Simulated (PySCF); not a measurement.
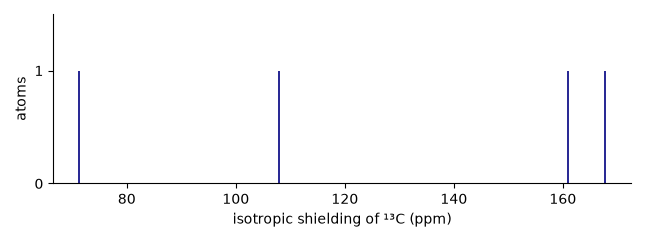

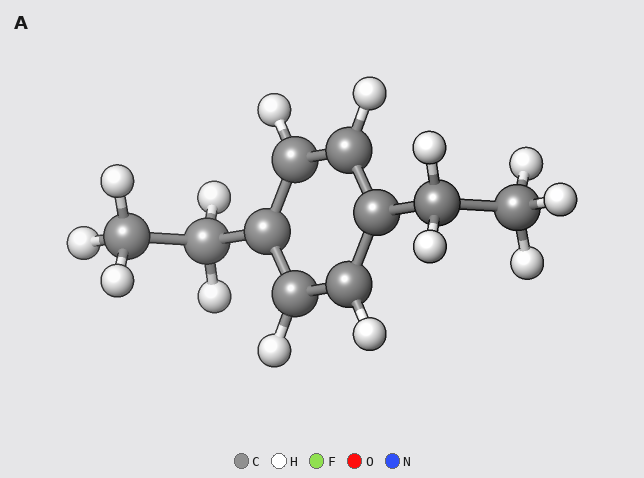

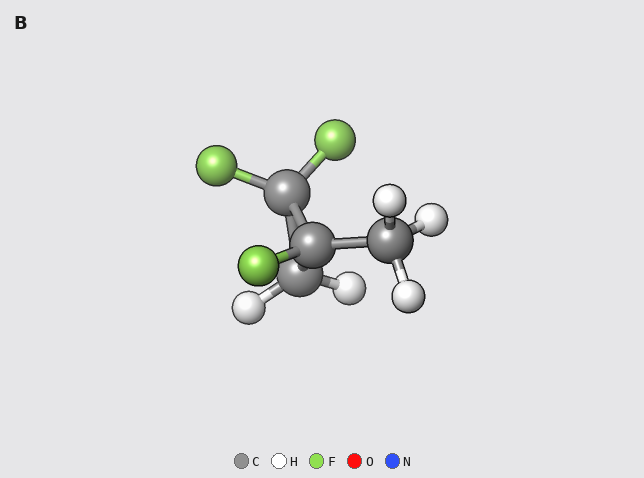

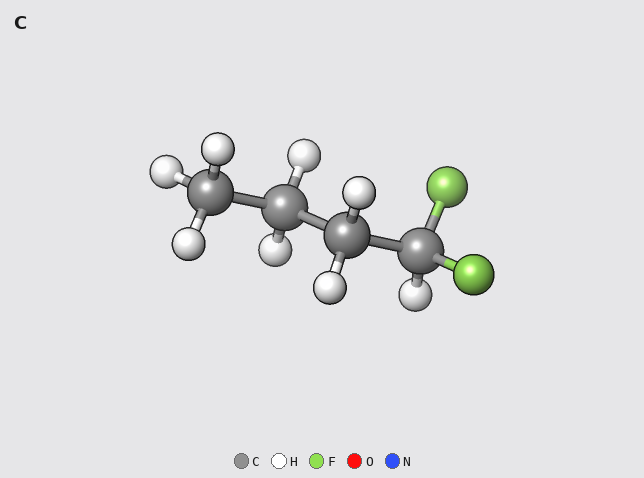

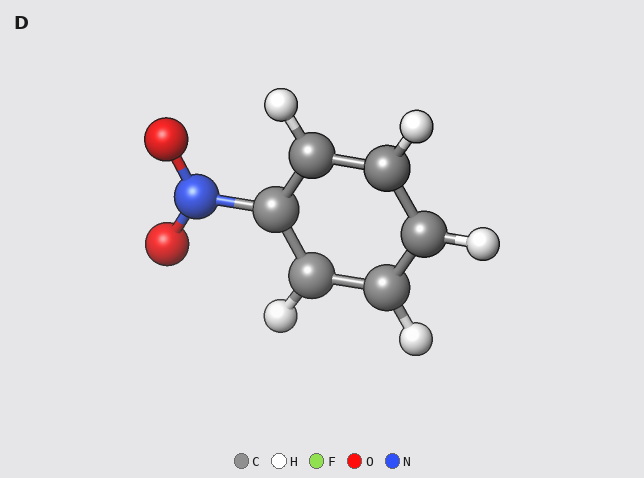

The sticks are computed shieldings of one of the molecules, for one fixed geometry (PBE0-D3(BJ)/def2-SVP) without averaging over rotations. Low shielding means a high chemical shift. Method: GIAO PBE0/pcSseg-1 NMR shielding, non-relativistic, IEF-PCM cyclohexane (PySCF 2.14.0).

Which molecule gives this pattern?

Answer. B, `C[C@]1(F)CC1(F)F`. Its 4 C atoms give lines at 71.3, 107.9, 160.9, 167.7 ppm.

Time and hardware: 4 timed runs behind this (PBE0/pcSseg-1 NMR shielding; inputs of 12 to 24 atoms) took 9.4 to 48 s of wall time each, on one thread of various AMD EPYC, Arm Neoverse and Intel Xeon processors. The hosts were shared, so the times are rough.
